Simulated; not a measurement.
# Te2Mo (2H monolayer): band gap by G0W0 on PBE, part 2 of 2

Wanted: the fundamental gap of Te2Mo (2H monolayer) with a many-body correction, and what it costs.

PBE, then G0W0 on it, plane waves, PAW. Known limits of the many-body steps: not at the basis limit; coarse mesh for a sheet; no spin-orbit coupling.

So far. Step 3 (Bands along the symmetry lines): The gap is direct, at (0.333, 0.333, 0.000).

## 4. One-shot GW

Now the one-shot GW correction: screening in the RPA, then the self-energy of the levels asked for.

This step: G0W0 on PBE, plane waves, PAW.

input.yaml

```yaml
crystal:
  lattice:
    - [3.5550178363, 0.0, 0.0]
    - [-1.7775089182, 3.0787357571, 0.0]
    - [0.0, 0.0, 30.4]
  atoms:
    - { symbol: Mo, position: [0.3333333333, 0.6666666667, 0.5] }
    - { symbol: Te, position: [0.6666666667, 0.3333333333, 0.5594686411] }
    - { symbol: Te, position: [0.6666666667, 0.3333333333, 0.4405313589] }
  periodic: [true, true, false]
kpoints:
  mp_grid: { grid: [9, 9, 1] }
hamiltonian:
  xc: pbe
scf:
  occupations: { method: fixed }
  convergence: { dr2_threshold: 1.0e-10 }
gw:
  n_empty_bands: 871
  ecut_chi: 110.0
  qp_bands: [v2, c2]
  qp_kpoints: band_edges
  screening: { model: contour_deformation }
```

The run is started by

```sh
> dft run input.yaml --threads 3 --pin off --max-ram 92160MiB --backend cuda --events-out ev --progress --plain --runs-dir out --devices 1 --max-vram 13GiB
```

Numbers of over 12 decimals in the logs are rounded to 6 here.

What it wrote:

```text
GPUs: using 1 of 1 available (devices: 1).
[...]
GPU FFT provider: cuFFT
GPU libraries: cuBLAS 13.8.2, cuFFT 12.4.0, cuSOLVER 12.3.4
Crystal: 3 atoms, lattice volume = 332.727 Å³
Basis set: ecut = 420 eV, 6407 PW (Γ)
Bands: 28, of which v1, the nominal top of the filled ones, is band 23 counted from 1 (22 counted from 0)
Symmetry: 12 space group operations
[...]
k-points: 12 of 81 (time reversal used)
[...]
GPU buffer pool allocated for 124416 grid points (all kernels)
[...]
SCF iter   1: F=—  HF=-18916.724237 eV  |F-HF|=—  |Δ(HF+E_count)|=         —  Δρ=2.27e-3  dr2=6.05e-3  ethr=1.77e-3  ⟨swp⟩=7.3  Hψ=1648  notcnv=0  defer=35
[...]
SCF iter   9: F=-18916.729437 eV  HF=-18916.729437 eV  |F-HF|=7.64e-11  |Δ(HF+E_count)|=  8.99e-10  Δρ=7.80e-8  dr2=1.83e-11  ethr=1.00e-12  ⟨swp⟩=19.7  Hψ=2144  notcnv=0
SCF 1 converged in 9 iterations: F = -18916.729437 eV  dr2 = 1.83e-11
[...]
NSCF: frozen V_eff on 12 k-points, pencils in batches of 32, up to order 112
the band table was solved once the SCF had ended and its energy, with any forces and stress, was formed, with the checks that follow a solve (2080 applications of the Hamiltonian). They found nothing against the state; the energy, forces and stress were not computed again (output.eigenvalues in the input reference)
[...]
G₀W₀ screening: q 1/12
[... further progress lines ...]
[...]
SCF converged after 9 iterations
Free energy (F): -18916.729437 eV
[...]
Internal energy: -18916.729437 eV  (E = F + TS)
E sigma→0 (E₀):  -18916.729437 eV
Fermi energy:    -4.869236 eV
[...]
--- Band table (eV; the first three rows and the last of 12) ---
  k-point 0: bands = [... 19 lower, -6.5070, -5.7407, -5.7407, -5.3197, -1.8300 (-1.8300°), -1.8300 (-1.8300°), -1.5597, -1.5597, ... 1 higher]
  k-point 1: bands = [... 19 lower, -6.3718, -5.9547, -5.6297, -5.3428, -2.4193, -2.3891, -1.8996, -1.6938, ... 1 higher]
  k-point 2: bands = [... 19 lower, -6.4167, -6.0079, -5.8928, -5.5511, -3.2755, -2.7399, -2.5734, -1.4529, ... 1 higher]
  k-point 11: bands = [... 19 lower, -7.7808, -7.7759, -6.5921, -4.8692, -3.7914, -2.9893, -2.3720, -0.8667, ... 1 higher]
  ° read free of the cell's end (the report's vacuum.weakly_bound_levels)
--- G₀W₀: contour deformation, 7 samples at zero and on the imaginary axis and 3 off it, 81 q-points, 871 empty bands' worth ---
  eigenvalues of the whole cell's RPA ε∞ on this k-mesh (on a slab, of 1 + 4πα/V) = 1.1994, 5.1483, 5.1483; static W/v taken at q = 0 is 0.402292
  gw.qp_kpoints: band_edges: 11 of 12 stored k-points solved, in 1 pass; an edge of the gap read off the rows below is read off those points alone
    valence top: of the k-points left out ik 2 came nearest to being solved in a further pass, in band 23 (counted from 1, as in the quasiparticle table): it holds the edge there only if its correction is more favourable than any solved in that band by at least 0.682 eV; those differ by 0.336 eV
    conduction bottom: of the k-points left out ik 2 came nearest to being solved in a further pass, in band 24 (counted from 1, as in the quasiparticle table): it holds the edge there only if its correction is more favourable than any solved in that band by at least 0.316 eV; those differ by 0.229 eV
    ik  band        ε_KS         Σx   Σc(E_QP)       V_xc       Z   E_QP_lin       E_QP  E_QP is
     0    22     -5.7407   -19.6365     0.7777   -18.7537  0.6948    -5.8462    -5.8458  root
     0    23     -5.3197   -17.8391     0.6304   -17.0459  0.6847    -5.4834    -5.4824  root
     0    24     -1.8300   -12.5590    -3.9720   -16.7845  0.6877    -1.5710    -1.5765  root
     0    25     -1.8300   -12.5590    -3.9720   -16.7845  0.6877    -1.5710    -1.5765  root
     1    22     -5.6297   -17.3051     0.9677   -15.9758  0.7121    -5.9969    -5.9914  root
     1    23     -5.3428   -18.0445     0.6270   -17.2672  0.6840    -5.4940    -5.4931  root
     1    24     -2.4193   -12.8185    -3.8395   -16.9878  0.7069    -2.0844    -2.0896  root
     1    25     -2.3891   -12.3107    -3.9939   -16.5455  0.6756    -2.1425    -2.1483  root
     3    22     -5.8112   -17.7229     0.8818   -16.6795  0.6756    -5.9742    -5.9728  root
     3    23     -5.5524   -17.9920     0.9589   -16.7511  0.6971    -5.8379    -5.8343  root
     3    24     -3.3990   -13.6780    -3.9932   -18.0693  0.6821    -2.9932    -3.0009  root
     3    25     -3.1480   -14.3112    -3.8082   -18.4809  0.6839    -2.7799    -2.7865  root
     4    22     -5.6597   -16.7379     0.8196   -15.6472  0.6920    -5.9343    -5.9308  root
     4    23     -5.2325   -16.9287     0.8543   -15.6660  0.7167    -5.6477    -5.6408  root
     4    24     -3.4406   -15.6297    -3.9623   -20.0746  0.6741    -2.9468    -2.9580  root
     4    25     -3.1978   -14.6637    -4.3892   -19.5036  0.6648    -2.7351    -2.7472  root
     5    22     -5.5284   -16.3062     1.0930   -14.7153  0.7217    -6.0371    -6.0263  root
     5    23     -5.4442   -18.4386     0.6912   -17.6212  0.6807    -5.5710    -5.5703  root
     5    24     -3.0825   -12.5162    -3.7752   -16.5858  0.6953    -2.7838    -2.7881  root
     5    25     -2.8765   -13.3475    -3.8276   -17.5891  0.7108    -2.4550    -2.4625  root
     6    22     -5.8204   -16.3970     1.2966   -14.5809  0.7155    -6.3530    -6.3400  root
     6    23     -5.4654   -18.8236     0.7880   -17.9072  0.6800    -5.5945    -5.5939  root
     6    24     -3.5297   -13.0075    -3.6442   -16.9931  0.6962    -3.1835    -3.1884  root
     6    25     -3.0525   -14.0788    -4.0585   -18.5075  0.6774    -2.6744    -2.6823  root
     7    22     -6.2734   -17.1357     1.5492   -15.1262  0.6975    -6.7462    -6.7337  root
     7    23     -5.2471   -17.9250     0.6357   -17.0805  0.6925    -5.4576    -5.4559  root
     7    24     -3.4456   -14.0082    -3.8050   -18.2080  0.6853    -3.0437    -3.0508  root
     7    25     -3.2249   -15.2612    -4.3538   -20.0885  0.6646    -2.7383    -2.7514  root
     8    22     -6.3397   -16.1127     1.3424   -14.3292  0.6923    -6.7920    -6.7808  root
     8    23     -5.1002   -17.3624     0.4914   -16.6346  0.6982    -5.3386    -5.3366  root
     8    24     -3.4465   -15.6518    -4.0490   -20.1829  0.6700    -2.9527    -2.9643  root
     8    25     -3.0524   -14.9414    -4.4436   -19.8345  0.6609    -2.5892    -2.6030  root
     9    22     -6.0636   -16.8835     1.4624   -14.9242  0.7070    -6.5737    -6.5605  root
     9    23     -5.2742   -18.5027     0.5859   -17.7883  0.6824    -5.4033    -5.4027  root
     9    24     -3.5151   -13.2628    -3.6596   -17.2734  0.6926    -3.1589    -3.1642  root
     9    25     -3.1999   -15.5137    -4.4104   -20.4090  0.6623    -2.7008    -2.7150  root
    10    22     -6.4502   -17.6974     1.6755   -15.5961  0.6884    -6.8871    -6.8760  root
    10    23     -5.0587   -18.0327     0.2636   -17.6545  0.6855    -5.1738    -5.1733  root
    10    24     -3.5507   -15.3174    -3.9449   -19.7163  0.6733    -3.0871    -3.0968  root
    10    25     -2.8118   -14.5532    -4.4410   -19.4009  0.6587    -2.3916    -2.4051  root
    11    22     -6.5921   -18.2883     1.7685   -16.1414  0.6784    -6.9799    -6.9704  root
    11    23     -4.8692   -18.2090     0.0296   -18.1071  0.6845    -4.9417    -4.9415  root
    11    24     -3.7914   -15.3738    -3.7492   -19.5768  0.6783    -3.3293    -3.3376  root
    11    25     -2.9893   -12.8798    -3.8859   -17.1910  0.7043    -2.5560    -2.5640  root
```

Elapsed: 2.2 min, on 1 × NVIDIA H100 80GB HBM3 (shared by 6 runs) with 3 threads of AMD EPYC 7R13 (Zen 3), shared host; peak memory 4.3 GiB; 3.7 min of CPU time.

This step gave:

* bands summed: 894
* plane waves in the screening matrix: 777
* q-points in the mesh: 81
* G0W0 gap on the mesh: 1.604 eV
* k of the valence top: 0.3333, 0.3333, 0
* k of the conduction bottom: 0.3333, 0.3333, 0
* starting gap on the mesh: 1.078 eV
* Z at the valence top: 0.6845
* Z at the conduction bottom: 0.6783
* least direct G0W0 gap on the computed points: 1.604 eV

The gap on the mesh goes from 1.08 eV to 1.60 eV, a correction of +0.53 eV. Between the two edge states, bare exchange in place of the xc potential would open the gap by 4.30 eV, and correlation takes back 3.78 eV.

Limits: finite bands, cutoff and mesh; coarse mesh for a sheet; no spin-orbit coupling. v1 is the top filled band, c1 the lowest empty one. Levels before and after the correction, in eV, zero at the valence-band top of each column:

```tsv
	conduction bottom	valence top
Kohn-Sham	1.08	0.00
G0W0	1.60	0.00
```

```tsv
	level	occupation	energy (eV)
Kohn-Sham	(0.333 0.333 0) v2	2	-1.723
Kohn-Sham	(0.333 0.333 0) v1	2	0.000
Kohn-Sham	(0.333 0.333 0) c1	0	1.078
Kohn-Sham	(0.333 0.333 0) c2	0	1.880
G0W0	(0.333 0.333 0) v2	2	-2.029
G0W0	(0.333 0.333 0) v1	2	0.000
G0W0	(0.333 0.333 0) c1	0	1.604
G0W0	(0.333 0.333 0) c2	0	2.378
```

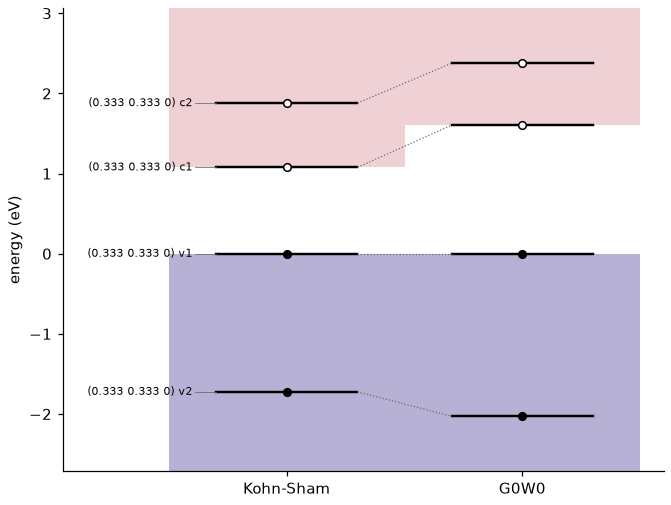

Levels before and after the correction. Shaded: valence and conduction bands. Filled marks are occupied levels, open marks empty ones.

The parts of the quasiparticle energy at the two band edges (eV; QP = start + Σx + Σc − Vxc):

```tsv
run	edge	start	Σx	Σc	Vxc	Z	QP
G0W0	valence top	-4.87	-18.21	0.03	-18.11	0.68	-4.94
G0W0	conduction bottom	-3.79	-15.37	-3.75	-19.58	0.68	-3.34
```

## 5. Spin-orbit coupling

Spin-orbit coupling can split or shift the edges; a non-collinear run measures by how much.

This step: DFT, PBE with spin-orbit coupling, plane waves, PAW.

input.yaml, the sections that differ from step 4:

```yaml
kpoints:
  mp_grid: { grid: [9, 9, 1] }
  band_path:
    path:
      - [0, 0, 0]
      - [0.5, 0, 0]
      - [0.3333333333333, 0.3333333333333, 0]
      - [0, 0, 0]
    npoints: 10
scf:
  occupations: { method: fermi_dirac, width: 0.02 }
  n_extra_bands: 10
magnetization:
  noncollinear: true
  spin_orbit: true
output:
  eigenvalues: true
  forces: true
  stress: true
# crystal, hamiltonian: as in step 4
# gw: removed
```

What it wrote:

```text
[...]
GPUs: using 1 of 1 available (devices: 1).
[...]
non-collinear run that drives no moment, with spin-orbit: no starting moment large enough to seed its density (crystal.atoms[].spin), no starting occupations that ask for one, no magnetisation constraint and no magnetic field, so the semilocal B_xc is pinned to zero
[...]
GPU FFT provider: cuFFT
GPU libraries: cuBLAS 13.8.2, cuFFT 12.4.0, cuSOLVER 12.3.4
Crystal: 3 atoms, lattice volume = 332.727 Å³
Basis set: ecut = 420 eV, 6407 PW (Γ), exchange–correlation on 48×48×432 points (8 copies of the dense FFT grid, shifted against one another)
Bands: 56, of which v1, the nominal top of the filled ones, is band 46 counted from 1 (45 counted from 0)
Symmetry: 12 space group operations + 12 with time reversal
[...]
k-points: 12 of 81 (time reversal used)
Projection manifold: j_resolved (fully-relativistic pseudo-atomic orbitals)
[...]
GPU buffer pool allocated for 124416 grid points (all kernels)
[...]
SCF iter   1: F=—  HF=-18924.000318 eV  |F-HF|=—  |Δ(HF+E_count)|=         —  Δρ=2.40e-2  dr2=2.66e0  dr2_m=0.00e0 (ungated)  ethr=3.10e-3  |M|=0.00e0 ∫|m|=0.00e0 μB  |m|>n=0.0e0 m-floor=0.0e0 τ_xc=0.0e0  β_m=0.30  ⟨swp⟩=18.5  Hψ=5022  notcnv=0
[...]
spin=Noncollinear: Resta preconditioning applied to the charge; magnetization (m_x, m_y, m_z) channels mix plain (no charge-response kernel on spin).
SCF iter   2: F=—  HF=-18923.512837 eV  |F-HF|=—  |Δ(HF+E_count)|=   4.87e-1  Δρ=1.02e-2  dr2=9.73e-1  dr2_m=0.00e0 (ungated)  ethr=3.10e-3  |M|=0.00e0 ∫|m|=0.00e0 μB  |m|>n=0.0e0 m-floor=0.0e0 τ_xc=0.0e0  β_m=0.33  ⟨swp⟩=3.2  Hψ=1375  notcnv=0  defer=36
[...]
SCF iter   9: F=-18923.320808 eV  HF=-18923.320808 eV  |F-HF|=6.68e-9  |Δ(HF+E_count)|=   1.70e-7  Δρ=9.27e-7  dr2=2.46e-9  dr2_m=0.00e0 (ungated)  ethr=2.17e-10  |M|=0.00e0 ∫|m|=0.00e0 μB  |m|>n=0.0e0 m-floor=0.0e0 τ_xc=0.0e0  ⟨swp⟩=21.8  Hψ=4091  notcnv=0
SCF 1 converged in 9 iterations: F = -18923.320808 eV  dr2 = 2.46e-9
[...]
SCF converged after 9 iterations
Magnetization: |M| = 0.0000 μB,  M = (+0.0000, +0.0000, +0.0000) μB
Absolute magnetization: 0.0000 μB (∫|m|)
  site 0: m = (+0.0000, +0.0000, +0.0000) μB, |m| = 0.0000 μB  (R = 1.13 Å)
  site 1: m = (+0.0000, +0.0000, +0.0000) μB, |m| = 0.0000 μB  (R = 1.13 Å)
  site 2: m = (+0.0000, +0.0000, +0.0000) μB, |m| = 0.0000 μB  (R = 1.13 Å)
Free energy (F): -18923.320808 eV
[...]
Internal energy: -18923.320808 eV  (E = F + TS)
E sigma→0 (E₀):  -18923.320808 eV
Fermi energy:    -4.266604 eV
[...]
--- Forces (eV/Å), atoms counted from 1 ---
  atom   1  Mo    -0.00000000     0.00000000     0.00000000
  atom   2  Te    -0.00000000     0.00000000     0.01387455
  atom   3  Te    -0.00000000     0.00000000    -0.01387455
  max |Σ_I F_I| component: 2.89e-17 eV/Å
--- 2D stress c σ (N/m, compression-positive) ---
        0.068535       0.000000       0.000000
        0.000000       0.068535       0.000000
        0.000000       0.000000       0.000000
  P = ½ c Tr σ = 0.0685 N/m
--- Band table (eV; the first three rows and the last of 12) ---
  k-point 0: bands = [... 42 lower, -5.6043, -5.6043, -5.2618, -5.2618, -2.1529, -2.1529, -1.8465 (-1.8465°), -1.8465 (-1.8465°), ... 6 higher]
  k-point 1: bands = [... 42 lower, -5.5984, -5.5984, -5.2820, -5.2820, -2.4971, -2.4971, -2.4385, -2.4385, ... 6 higher]
  k-point 2: bands = [... 42 lower, -5.7845, -5.7845, -5.5029, -5.5029, -3.2699, -3.2699, -2.7517, -2.7517, ... 6 higher]
  k-point 11: bands = [... 42 lower, -6.5937, -6.5653, -4.9551, -4.7369, -3.7930, -3.7584, -3.0016, -2.9346, ... 6 higher]
  ° read free of the cell's end (the report's vacuum.weakly_bound_levels)
```

It took 14 s on 1 × NVIDIA H100 80GB HBM3 (shared by 6 runs) with 3 threads; peak memory 1.4 GiB.

This step gave:

- filled bands: 46
- gap: 0.9439 eV
- valence top at: K
- conduction bottom at: K
- least direct gap: 0.9439 eV
- cell height: 30.40 Å
- thickness between outer atoms: 3.616 Å
- ionisation potential (top face): 4.737 eV
- electron affinity (top face): 3.793 eV

The gap stands −0.13 eV against PBE.

With spin-orbit coupling the PBE gap goes from 1.076 eV to 0.944 eV, a change of −0.132 eV, read at the same corners and edge points and on the mesh. Added to the G0W0 gap, 1.604 eV, it gives 1.472 eV.

## 6. Outcome

```
PBE gap                    : 1.08 eV, direct
G0W0 gap on the mesh       : 1.60 eV, from k = (0.333, 0.333, 0.000) to k = (0.333, 0.333, 0.000)
with the spin-orbit change : 1.47 eV
GW settings                : 9×9×1 mesh, 871 empty bands, screening to 110 eV
known limits               : not at the basis limit; coarse mesh for a sheet
```

G0W0 changes the gap by +0.53 eV, from 1.08 eV to 1.60 eV on the mesh: the valence edge shifts by −0.07 eV and the conduction edge by +0.45 eV on the run's own scale; in a sheet such absolute shifts are far from their band limit. Z is 0.68 and 0.68 at the edges. The GW step took 2.2 min, about 12 times the 11 s of the PBE step. Bands and cutoff are finite, so the gap is not at the basis limit. The miss can reach some tenths of an eV and take either sign; the mesh is an error of its own. Against experiment, by G0W0@PBE with the spin-orbit change: the direct gap of 1.47 eV lies +0.30 eV from the measured 1.175 eV (exciton, 4 K, encapsulated, 2019); the direct gap of 1.47 eV lies +0.12 eV from the measured 1.352 ± 0.003 eV (electronic, 4 K, encapsulated, 2019); the gap of 1.47 eV lies −0.43 eV from the measured 1.9 eV (electronic, 9 K, on HOPG, 2023); the direct gap of 1.47 eV lies +0.37 eV from the measured 1.1 eV (exciton, 300 K, on SiO2/Si, 2016). An exciton line or allowed optical edge lies below the quasiparticle gap by the binding energy; a forbidden edge can push the onset above it. The computed sheet is free-standing; a substrate or cover screens it further and lowers both gap and binding, while the exciton line moves little. The calculation has static nuclei and no excitons; a measured gap holds zero-point and thermal motion, which mostly lowers it. The mesh in the plane is coarse for a sheet; gap and any exciton binding can still move on denser ones.

[Paths, hosts, dates, memory and timing lines, banners, echoed tables and standing remarks are left out of the program output.]

[Logs are printed without paths, hosts, clocks, repeated set-up lines and the standing remarks that a program may print on its own settings, such as how far it seeks lower states.]

[Runs of the session that timed out or met a known fault of the program may be left out.]

[Cells called generated may have been cut or substituted from an entry of the Crystallography Open Database or the Materials Project.]

[Hosts, paths, dates, database ids (printed as entryN), source tags and the programs' standing remarks are cut or masked in the printed files.]
